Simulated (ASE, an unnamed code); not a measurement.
# How settings change the result for random hcp alloy of Hf and Zr (288 atoms), part 3 of 3

One fixed geometry of random hcp alloy of Hf and Zr (288 atoms) is solved on a ladder of settings. A setting counts as converged where the r.m.s. difference of forces stays under 1 % of the r.m.s. force.

unnamed code; Kohn-Sham DFT, PBE, PAW (set soft_2), plane waves.

The cell: 216 Hf and 72 Zr. The host structure and its lattice constant were typed by rule, without a check against the phase diagram. Only the Γ point is sampled, in a cell whose shortest periodic width is 17 Å. No spin–orbit coupling is included.

So far. Step 8 (Cutoff 300 eV): Forces differ from the reference by 3.1 meV/Å r.m.s., 1.8 % of their size, over a tolerance of 1 %; the energy by +68 meV/atom and the pressure by +0.12 GPa. The setting is coarser than the default on purpose. Step 9 (Dispersion D3(BJ)+ATM): Forces differ from the reference by 2.0 meV/Å r.m.s., 1.2 % of their size; the pressure by -3.0 GPa.

## Step 11: The reference in detail

With the settings judged, the reference run is read for its physics.

Length of the force by element:

```csv
element,coordination,atoms,mean length of the force (eV/Å),spread,least,most
Hf,all,216,0.274,0.114,0.0466,0.606
Zr,all,72,0.270,0.0996,0.0874,0.585
```

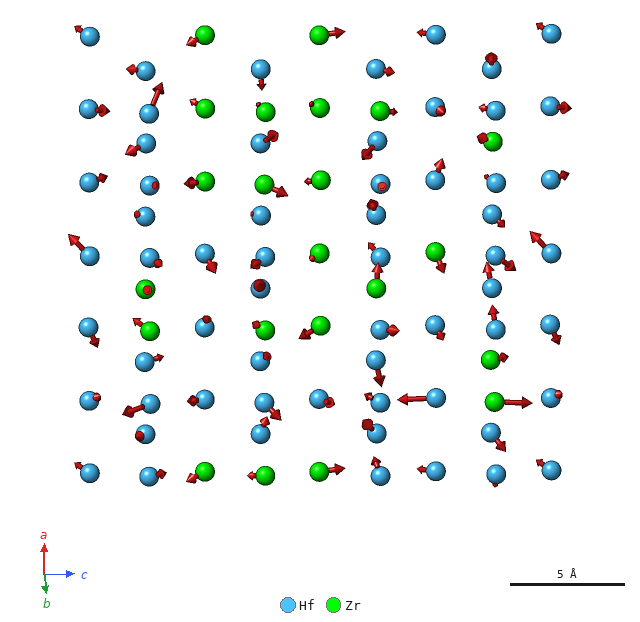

Forces as arrows; the longest in the cell is 0.606 eV/Å. Drawn is a slice 4 Å thick, seen along the normal of the ac plane.

Löwdin charges by element (they lack the spilled electrons, 0.078 e an atom on average):

```csv
element,coordination,atoms,mean charge (e),spread,least,most
Hf,all,216,0.0828,0.0085,0.0567,0.104
Zr,all,72,0.0629,0.0067,0.0448,0.0836
```

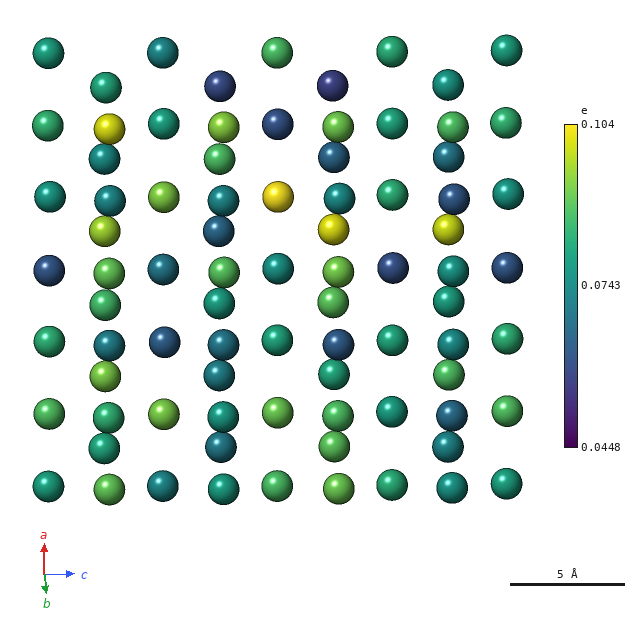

Atoms coloured by Löwdin charge. Drawn is a slice 4 Å thick, seen along the normal of the ac plane.

States in the cell by windows of 1 eV, zero at the Fermi level; some projections on atomic orbitals stand beside the total:

```csv
from (eV),to (eV),total,Hf d,Zr d,Hf s
-10,-8,0.0,0.0,0.0,0.0
-8,-7,1.5,0.0,0.0,1.2
-7,-6,16.5,0.2,0.1,13.1
-6,-5,28.4,1.3,0.4,21.2
-5,-4,92.1,16.6,4.9,55.6
-4,-3,150.8,71.1,23.2,43.9
-3,-2,258.1,158.4,54.4,23.0
-2,-1,271.4,182.9,64.9,9.1
-1,0,313.1,209.2,74.3,9.1
0,1,467.0,301.5,111.7,18.7
1,2,391.9,257.5,87.5,11.5
```

The curve was stored every 0.10 eV, coarse against its broadening of 0.08 eV, so these counts are rough.

Between -26 and -10 eV lie 3028 more states.

The stored curve holds about 4160 of the 6480 electrons; the rest, give or take the few that broadening carries across the Fermi level, lie in deeper levels below its range.

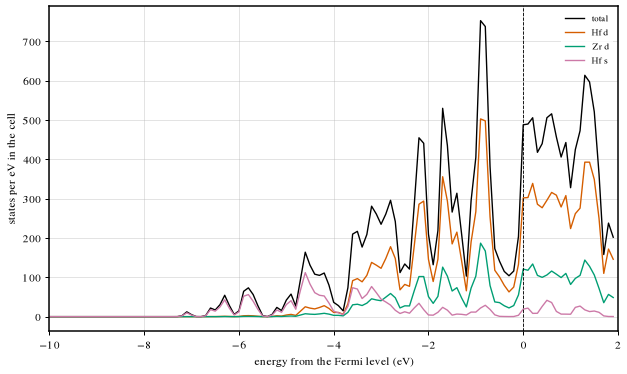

Total and projected density of states, with the broadening of the input.

Not all projections were asked for or kept, so they needn't add up to the total.

The levels nearest the highest filled one (over half full), pooled over k-points and spins:

```csv
level less the highest filled one (eV),occupation
-0.0124,1.15
-0.0109,1.13
-0.0101,1.12
-0.0093,1.11
-0.0029,1.04
0,1.01
0.0017,0.988
0.004,0.962
0.0082,0.915
0.0114,0.879
0.0135,0.855
0.0164,0.823
```

Mean Löwdin charges: Hf +0.08, Zr +0.06 e (they miss 0.35 % of the electrons, so they add up to more than the cell's charge). Among metals such projection charges depend strongly on the orbitals used and are no measure of ionicity. Within 0.4 eV of the Fermi level the largest share is Hf d (69 % of the projected weight).

## Step 12: Structure statistics

Bonds and neighbours are counted at the geometry of the runs.

Density 11.5 g/cm³, 22.56 Å³ an atom.

Pair distribution functions g(r), in bins of 0.2 Å:

```csv
r (Å),total,Hf-Hf,Hf-Zr,Zr-Zr
3.00,0.50,0.43,0.61,0.42
3.20,10.19,10.24,10.25,9.90
3.40,0.00,0.00,0.00,0.00
3.60,0.00,0.00,0.00,0.00
3.80,0.00,0.00,0.00,0.00
4.00,0.00,0.00,0.00,0.00
4.20,0.00,0.00,0.00,0.00
4.40,1.84,1.90,1.83,1.35
4.60,0.83,0.76,0.91,1.12
4.80,0.00,0.00,0.00,0.00
5.00,0.57,0.56,0.57,0.58
5.20,0.13,0.14,0.11,0.15
5.40,1.20,1.09,1.34,1.23
5.60,4.09,4.18,4.00,3.90
5.80,0.00,0.00,0.00,0.00
6.00,2.99,2.99,2.99,2.96
6.20,0.00,0.00,0.00,0.00
6.40,1.31,1.29,1.36,1.16
6.60,0.00,0.00,0.00,0.00
6.80,0.00,0.00,0.00,0.00
7.00,0.21,0.20,0.22,0.24
7.20,1.91,1.91,1.92,1.80
7.40,0.46,0.43,0.49,0.52
7.60,1.45,1.49,1.37,1.52
7.80,1.74,1.74,1.74,1.76
```

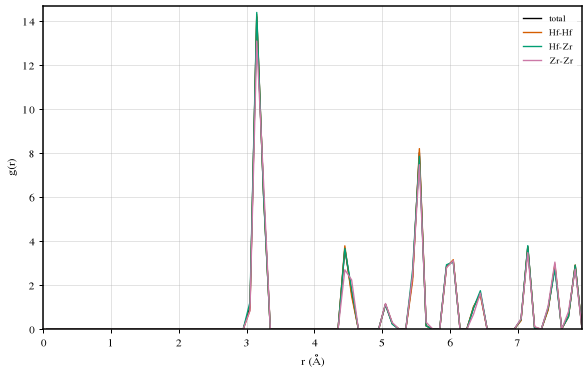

Pair distribution functions.

Neighbours by pair of elements; one cutoff, the widest of the pairs' first minima of g(r), serves all pairs of this metal:

```csv
pair A-B,cutoff (Å),bonds,mean length (Å),spread (Å),shortest (Å),B about A,A about B
Hf-Hf,3.62,968,3.17,0.043,3.05,8.96,8.96
Hf-Zr,3.62,656,3.17,0.043,3.05,3.04,9.11
Zr-Zr,3.62,104,3.17,0.045,3.08,2.89,2.89
```

How many atoms have how many bonded neighbours:

```csv
element,mean,12
Hf,12,216
Zr,12,72
```

For some of the pairs, g(r) has its first main peak near 3.17 Å (Hf-Hf), 3.17 Å (Hf-Zr) and 3.17 Å (Zr-Zr). With the cutoffs above, all Hf atoms have 12 and all Zr atoms have 12 bonded neighbours.

A closer look about Hf87, which bears the longest force: 13 atoms, nearest first, numbered in the order of the input, with positions taken from that point.

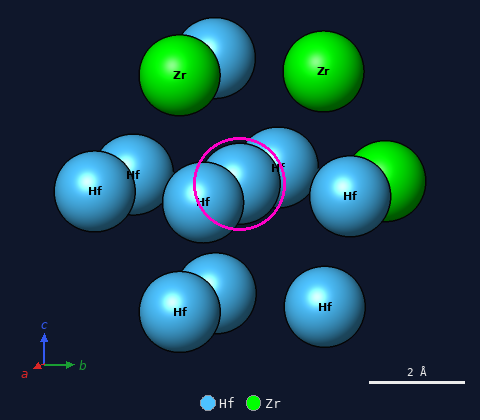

The atoms of the table, within 3.2 Å (arrows a, b, c point along x, y, z); some may hide others; the central atom is ringed.

```csv
atom,x,y,z,distance (Å),bonds,Löwdin charge (e),Fx,Fy,Fz (eV/Å)
Hf87,0.00,0.00,0.00,0.00,12,0.09,-0.033,-0.082,-0.599
Zr88,-0.03,1.83,2.44,3.05,12,0.06,-0.013,0.086,0.579
Zr80,1.58,-0.92,2.46,3.07,12,0.07,0.029,-0.130,0.218
Hf32,-1.63,-0.95,2.48,3.11,12,0.08,-0.237,0.144,0.183
Hf30,-1.63,-0.94,-2.55,3.17,12,0.09,0.224,0.323,-0.222
Hf78,1.60,-0.91,-2.59,3.17,12,0.09,-0.371,-0.045,0.078
Hf86,-0.03,1.85,-2.58,3.18,12,0.08,0.085,-0.106,-0.164
Hf31,-1.64,-2.75,-0.06,3.20,12,0.08,0.069,-0.110,0.132
Hf79,1.61,-2.77,-0.06,3.20,12,0.08,-0.040,0.039,0.119
Hf135,3.21,0.01,-0.05,3.21,12,0.08,-0.157,0.148,0.080
Zr95,-1.60,2.78,-0.04,3.21,12,0.06,-0.186,-0.044,-0.105
Hf39,-3.23,0.02,-0.01,3.23,12,0.07,0.025,-0.029,-0.195
Hf143,1.58,2.82,-0.02,3.23,12,0.07,0.279,-0.180,-0.295
```

The column of bonds counts only the pairs Hf-Hf within 3.62 Å, Hf-Zr within 3.62 Å, Zr-Zr within 3.62 Å; other neighbours, such as metal atoms beside each other in a compound, aren't counted, and periodic images can show an atom twice.

## Step 13: What came out

| Property | Result |
| --- | --- |
| free energy per atom | -12836.9618 eV/atom |
| density | 11.53 g/cm³ |
| pressure | 0.9309 GPa |
| r.m.s. force component | 0.1701 eV/Å |
| wall time of the 8 DFT runs | 2.8 min |

What this shows: Tightening the reference moves its forces by 0.060 % with a cutoff of 600 eV, within the tolerance. No finished run tests a denser k-mesh on its own, so convergence there is open, and in a cell without a clear gap sampling can be the largest error. Of the other numerical variants, cutoff 300 eV (1.8 %) lies over 1 %. Accuracy low had no effect here: forces stay within 0.002 meV/Å and the energy within 0.002 meV/atom. Among the changes of functional, dispersion, potentials or spin set against this reference, functional LDA moves the forces most, by 27 meV/Å r.m.s. (16 %).

48 levels are partly filled, by over 2 % (at Γ alone), as in a metal. With the cutoffs above, all Hf atoms have 12 and all Zr atoms have 12 bonded neighbours.

What to keep in mind: The geometry was built by rule, was displaced at random and isn't relaxed at this level: its force components are 0.17 eV/Å r.m.s.

Measured cost of this study's runs, whether or not they are used above (unnamed code, Hf3Zr, 288 atoms, k-mesh 1×1×1), all on 1 × NVIDIA GB200 with 32 threads of Arm Neoverse V2, shared host:

| run | level | cutoff | wall time |
| --- | --- | --- | --- |
| SCF and DOS | PBE | 420 eV | 21 s |
| SCF and DOS | revPBE | 420 eV | 15 s |
| SCF and DOS (altered settings) | PBE | 420 eV | 17 s |
| SCF and DOS (not converged) | PBE, medium-accuracy support functions | 420 eV | 47 s |
| SCF and DOS | PBE | 600 eV | 22 s |
| SCF and DOS | LDA | 420 eV | 16 s |
| SCF and DOS (altered settings) | PBE | 300 eV | 10 s |
| SCF and DOS | PBE+D3(BJ) | 420 eV | 17 s |

[Logs are printed without paths, hosts, clocks, repeated set-up lines and the standing remarks that a program may print on its own settings, such as how far it seeks lower states.]

[Hosts, paths, dates, database ids (printed as entryN), source tags and the programs' standing remarks are cut or masked in the printed files.]
